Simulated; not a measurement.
**Run report: HfHS2, single-point calculation (part 1 of 2)**

The run: single-point calculation of HfHS2 (slab, 4 atoms in the cell). Method and program: DFT PBE+D3(BJ), scalar-relativistic, plane waves, PAW, PAW set soft_1, spin-polarised.

Figures and captions count atoms from 1; the log counts them from 0 in places.

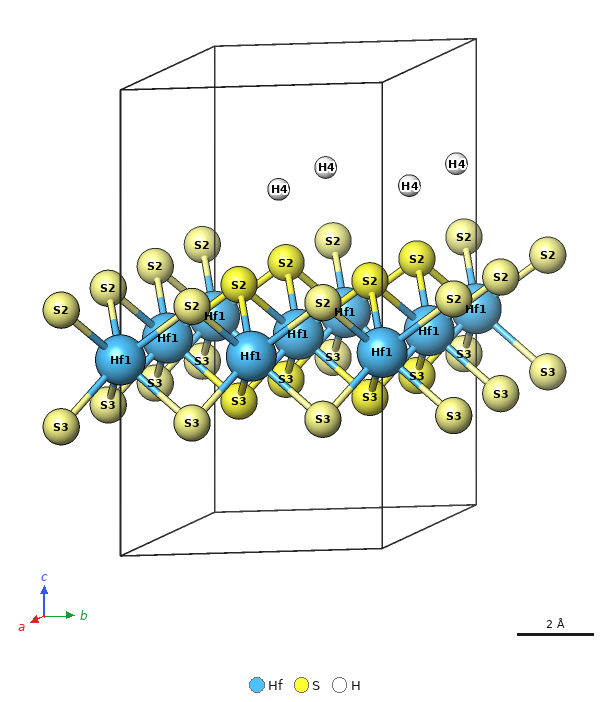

*The input geometry (ball-and-stick view of the 2 × 2 repeat of the cell, with the vacuum cut short, seen slightly off an axis; neighbours outside the cell are drawn fainter; atoms are numbered from 1 in the order of the input). An atom can appear more than once, as a periodic image.*

### Input file
```yaml
crystal:
  lattice:
    - [3.5128937073, 0.0, 0.0]
    - [-1.7564468537, 3.0422551913, 0.0]
    - [0.0, 0.0, 20.1400032732]
  atoms:
    - { symbol: Hf, position: [0.0, 0.0, 0.276564088] }
    - { symbol: S, position: [0.3333333333, 0.6666666667, 0.3545184763] }
    - { symbol: S, position: [0.3333333333, 0.6666666667, 0.1986096996] }
    - { symbol: H, position: [1.1111111111, -0.1111111111, 0.4741808203], spin: 1.0 }
basis:
  ecutwfc: 420
kpoints:
  mp_grid: { grid: [9, 9, 1] }
hamiltonian:
  xc: pbe
  pseudopotentials: { kind: paw, paw: { folder: soft_1 } }
  dispersion: d3bj
scf:
  occupations: { method: gaussian, width: 0.05 }
output:
  forces: true
  eigenvalues: true
  populations: true
  write_density: true
  write_potential: true
  elf: true
  volumetric_format: npy
magnetization:
  spin_polarized: true
efield:
  axis: 3
  dipole_correction: true
  ramp_width: 0.04
```

Hardware: 1 thread of Arm Neoverse V1, 24 GiB of memory available, shared host.

Command:
```bash
dft run input.yaml --threads 1 --pin off --max-ram 3072MiB --backend cpu --events-out ev --progress --plain --runs-dir out
```

### What the program printed
```
Engine: dft, aarch64-unknown-linux-gnu
Pseudopotentials: kind: paw
Pseudopotential: Hf, paw, valence charge 26, recommended cutoff 420 eV (normal), [file]
Pseudopotential: S, paw, valence charge 6, recommended cutoff 420 eV (normal), [file]
Pseudopotential: H, paw, valence charge 1, recommended cutoff 420 eV (normal), [file]
Functional definition: PBE
  parameter kappa = 0.804
  parameter beta = 0.06672455060314922
  exchange = pbe_x(kappa = kappa, mu = beta*pi^2/3)
  correlation = pbe_c(beta = beta)
Crystal: 4 atoms, lattice volume = 215.239 Å³
Basis set: ecut = 420 eV, 4165 PW (Γ), exchange–correlation on 48×48×270 points (8 copies of the dense FFT grid, shifted against one another)
Bands: 24, of which v1, the nominal top of the filled ones, is band 20 counted from 1 (19 counted from 0)
Symmetry: 2 space group operations
k-points: 25 of 81 (time reversal used)
Non-local potential: Hf, projectors of the file, l = 0: 3, l = 1: 2, l = 2: 2, l = 3: 3
Non-local potential: S, projectors of the file, l = 0: 2, l = 1: 2, l = 2: 1
Non-local potential: H, projectors of the file, l = 0: 2, l = 1: 1
PAW form: soft (Blöchl's): semilocal exchange-correlation on the pseudo side does not see the compensation charge
PAW one-centre angular grid: Hf, 590 points (default); XC on 64 Gauss nodes
PAW one-centre angular grid: S, 110 points (default); XC on 64 Gauss nodes
PAW one-centre angular grid: H, 110 points (default); XC on 64 Gauss nodes
Starting moments: Σ|m| = 1 μB on 1 of 4 sites
Initial wavefunctions: pseudopotential atomic-orbital guess
Functional: x = pbe(κ = 0.804, μ = 0.2195149727645171), c = pbe(β = 0.06672455060314922)
SCF iter   1: F=—  HF=-17545.656449 eV  |F-HF|=—  |Δ(HF+E_count)|=         —  Δρ=1.54e-2 (↑1.54e-2 ↓1.48e-2)  dr2=3.34e0  dr2_m=8.02e-3  M=1.000 μB ∫|m|=1.004 μB  β_m=1.00  ethr=3.10e-3  p=-0.000 e·Å  D=-1.28e-6 V/Å  ΔV_dip=0.00 eV  dr2_dipole=6.25e-5  V_vac-E_F(+/−)=6.77/6.77 eV  ⟨swp⟩=9.9  Hψ=6984  notcnv=0
efield: sawtooth ramp at fractional position 0.8164 (placed from the atoms, in the widest stretch of the axis that holds none; the zero of the levels goes with the place), width 0.0400; the density the first Hamiltonian is built on has a dipole p = -0.000 e·Å; the dipole correction subtracts the counter field D = -1.28e-6 V/Å, which shifts the + side's vacuum level by +0.00 eV against the − side's; the planar-averaged density in the ramp window peaks in size at 3.3e-6 e/Å³
preconditioner: auto → none  [insulator: Δε(μ)=1.236 eV  Ē_g=11.297 eV  σ=0.050 eV  W_gap=1.00  n_scr=12 (ndim 8)  ℏωp=14.1 eV  f_vac=0.605  D(μ)=0.00/eV (n_scr^D=0)  ε∞_Penn≈2.6]
SCF iter   2: F=—  HF=-17544.880530 eV  |F-HF|=—  |Δ(HF+E_count)|=   7.76e-1  Δρ=7.30e-3 (↑7.30e-3 ↓7.11e-3)  dr2=6.20e-1  dr2_m=1.68e-3  M=1.000 μB ∫|m|=1.011 μB  β_m=1.00  ethr=3.10e-3  p=-0.004 e·Å  D=-3.08e-3 V/Å  ΔV_dip=0.06 eV  dr2_dipole=1.41e-3  V_vac-E_F(+/−)=6.97/6.90 eV  ⟨swp⟩=3.4  Hψ=2619  notcnv=0  defer=25  κ⁻¹=1.0e0(r=1)
SCF iter   3: F=—  HF=-17544.778957 eV  |F-HF|=—  |Δ(HF+E_count)|=   1.02e-1  Δρ=5.06e-3 (↑5.06e-3 ↓4.70e-3)  dr2=1.88e-1  dr2_m=1.33e-3  M=1.000 μB ∫|m|=1.014 μB  β_m=1.00  ethr=1.59e-3  p=0.013 e·Å  D=1.06e-2 V/Å  ΔV_dip=-0.21 eV  dr2_dipole=6.61e-3  V_vac-E_F(+/−)=6.23/6.44 eV  ⟨swp⟩=3.1  Hψ=2018  notcnv=0  defer=25  κ⁻¹=1.1e-1(r=2)
SCF iter   4: F=—  HF=-17544.771051 eV  |F-HF|=—  |Δ(HF+E_count)|=   7.91e-3  Δρ=3.02e-3 (↑3.02e-3 ↓2.90e-3)  dr2=1.35e-1  dr2_m=2.83e-4  M=1.000 μB ∫|m|=1.016 μB  β_m=1.00  ethr=4.83e-4  p=-0.027 e·Å  D=-2.30e-2 V/Å  ΔV_dip=0.46 eV  dr2_dipole=2.87e-2  V_vac-E_F(+/−)=6.49/6.02 eV  ⟨swp⟩=3.5  Hψ=2188  notcnv=0  defer=25  κ⁻¹=7.5e-2(r=3)
SCF iter   5: F=—  HF=-17544.761339 eV  |F-HF|=—  |Δ(HF+E_count)|=   9.71e-3  Δρ=2.36e-3 (↑2.36e-3 ↓2.22e-3)  dr2=2.99e-2  dr2_m=2.26e-4  M=1.000 μB ∫|m|=1.016 μB  β_m=1.20  ethr=3.46e-4  p=0.003 e·Å  D=2.66e-3 V/Å  ΔV_dip=-0.05 eV  dr2_dipole=2.43e-3  V_vac-E_F(+/−)=6.24/6.30 eV  ⟨swp⟩=3.0  Hψ=1716  notcnv=0  defer=25
Mixer restart at iter 5: flushing history
spin-set hold released at iteration 5 (site moments contracting): the magnetisation degrees of freedom join the quasi-Newton model from the next iteration; the mixer history was flushed
SCF iter   6: F=—  HF=-17544.757914 eV  |F-HF|=—  |Δ(HF+E_count)|=   3.43e-3  Δρ=1.66e-3 (↑1.65e-3 ↓1.66e-3)  dr2=4.93e-2  dr2_m=2.85e-5  M=1.000 μB ∫|m|=1.018 μB  β_m=1.20  ethr=7.66e-5  p=-0.020 e·Å  D=-1.65e-2 V/Å  ΔV_dip=0.33 eV  dr2_dipole=1.29e-2  V_vac-E_F(+/−)=6.44/6.11 eV  ⟨swp⟩=3.8  Hψ=2472  notcnv=0  defer=25  κ⁻¹=1.0e0(r=1)
density mixer auto → broyden: gapped, with few screened modes (density of states about μ 0.44 of a free-electron gas's, 12 screened modes)
SCF iter   7: F=—  HF=-17544.754319 eV  |F-HF|=—  |Δ(HF+E_count)|=   3.59e-3  Δρ=1.37e-3 (↑1.37e-3 ↓1.37e-3)  dr2=9.61e-3  dr2_m=2.74e-6  M=1.000 μB ∫|m|=1.017 μB  β_m=1.20  ethr=7.66e-5  p=-0.001 e·Å  D=-4.30e-4 V/Å  ΔV_dip=0.01 eV  dr2_dipole=2.54e-4  V_vac-E_F(+/−)=6.28/6.27 eV  ⟨swp⟩=3.2  Hψ=1846  notcnv=0  defer=26  κ⁻¹=1.1e-2(r=2)
SCF iter   8: F=—  HF=-17544.760687 eV  |F-HF|=—  |Δ(HF+E_count)|=   6.37e-3  Δρ=3.62e-4 (↑3.42e-4 ↓3.62e-4)  dr2=7.27e-4  dr2_m=2.80e-5  M=1.000 μB ∫|m|=1.016 μB  β_m=1.20  ethr=2.46e-5  p=0.001 e·Å  D=8.58e-4 V/Å  ΔV_dip=-0.02 eV  dr2_dipole=1.26e-4  V_vac-E_F(+/−)=6.23/6.25 eV  ⟨swp⟩=2.7  Hψ=1540  notcnv=0  defer=25  κ⁻¹=4.2e-3(r=3)
SCF iter   9: F=—  HF=-17544.762113 eV  |F-HF|=—  |Δ(HF+E_count)|=   1.43e-3  Δρ=1.15e-4 (↑8.51e-5 ↓1.15e-4)  dr2=1.42e-4  dr2_m=3.54e-6  M=1.000 μB ∫|m|=1.016 μB  β_m=1.20  ethr=1.86e-6  p=-0.001 e·Å  D=-8.53e-4 V/Å  ΔV_dip=0.02 eV  dr2_dipole=4.41e-5  V_vac-E_F(+/−)=6.25/6.24 eV  ⟨swp⟩=2.7  Hψ=1798  notcnv=0  defer=25  κ⁻¹=3.3e-4(r=4)
SCF iter  10: F=—  HF=-17544.762209 eV  |F-HF|=—  |Δ(HF+E_count)|=   9.57e-5  Δρ=5.46e-5 (↑5.12e-5 ↓5.46e-5)  dr2=2.17e-5  dr2_m=7.00e-7  M=1.000 μB ∫|m|=1.016 μB  β_m=1.20  ethr=3.65e-7  p=-0.004 e·Å  D=-3.19e-3 V/Å  ΔV_dip=0.06 eV  dr2_dipole=2.39e-6  V_vac-E_F(+/−)=6.29/6.23 eV  ⟨swp⟩=2.3  Hψ=1692  notcnv=0  defer=25  κ⁻¹=6.7e-5(r=5)
SCF iter  11: F=—  HF=-17544.762268 eV  |F-HF|=—  |Δ(HF+E_count)|=   5.97e-5  Δρ=2.82e-5 (↑2.77e-5 ↓2.82e-5)  dr2=4.61e-6  dr2_m=4.25e-8  M=1.000 μB ∫|m|=1.016 μB  β_m=1.20  ethr=5.57e-8  p=-0.005 e·Å  D=-4.02e-3 V/Å  ΔV_dip=0.08 eV  dr2_dipole=2.79e-8  V_vac-E_F(+/−)=6.30/6.22 eV  ⟨swp⟩=2.3  Hψ=1600  notcnv=0  defer=25  κ⁻¹=1.6e-5(r=6)
SCF iter  12: F=—  HF=-17544.762295 eV  |F-HF|=—  |Δ(HF+E_count)|=   2.64e-5  Δρ=1.13e-5 (↑1.07e-5 ↓1.13e-5)  dr2=6.11e-7  dr2_m=1.39e-8  M=1.000 μB ∫|m|=1.016 μB  β_m=1.20  ethr=1.18e-8  p=-0.005 e·Å  D=-4.17e-3 V/Å  ΔV_dip=0.08 eV  dr2_dipole=6.32e-9  V_vac-E_F(+/−)=6.31/6.22 eV  ⟨swp⟩=2.0  Hψ=1664  notcnv=0  defer=25  κ⁻¹=3.1e-6(r=7)
SCF iter  13: F=—  HF=-17544.762302 eV  |F-HF|=—  |Δ(HF+E_count)|=   7.43e-6  Δρ=4.97e-6 (↑3.74e-6 ↓4.97e-6)  dr2=1.34e-7  dr2_m=3.11e-9  M=1.000 μB ∫|m|=1.017 μB  β_m=1.20  ethr=1.57e-9  p=-0.005 e·Å  D=-4.16e-3 V/Å  ΔV_dip=0.08 eV  dr2_dipole=1.31e-8  V_vac-E_F(+/−)=6.31/6.22 eV  ⟨swp⟩=2.5  Hψ=1804  notcnv=0  defer=25  κ⁻¹=5.6e-7(r=8)
SCF iter  14: F=-17544.762303 eV  HF=-17544.762303 eV  |F-HF|=1.33e-8  |Δ(HF+E_count)|=   1.38e-6  Δρ=1.20e-6 (↑1.15e-6 ↓1.20e-6)  dr2=7.71e-9  dr2_m=3.47e-10  M=1.000 μB ∫|m|=1.017 μB  ethr=2.56e-10  p=-0.005 e·Å  D=-4.09e-3 V/Å  ΔV_dip=0.08 eV  dr2_dipole=8.73e-10  V_vac-E_F(+/−)=6.31/6.22 eV  ⟨swp⟩=16.3  Hψ=10485  notcnv=0
SCF 1 converged in 14 iterations: F = -17544.762303 eV  dr2 = 7.71e-9
  greatest PAW one-centre occupation: 0.999 electrons in one spin orbital (limit 2), on the Hf atom at site 0 (counted from 0), in its partial waves of l = 0
```

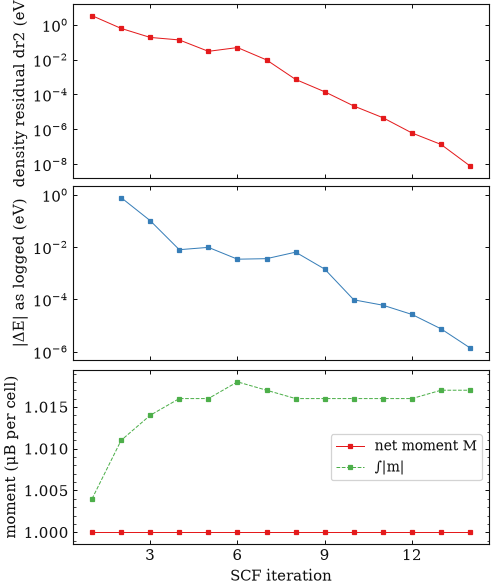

*Convergence of the self-consistent field: density residual dr2, size of the energy change and magnetic moment against the SCF iteration.*

The residual falls almost steadily, with no more than small rises. The net moment stays at 1.0 μB per cell.

The PBE+D3(BJ) single point behind this (4 atoms in its input) took 42 s of wall time on one thread of Arm Neoverse V1. The machine was shared, so the time is rough. The program was a development build.
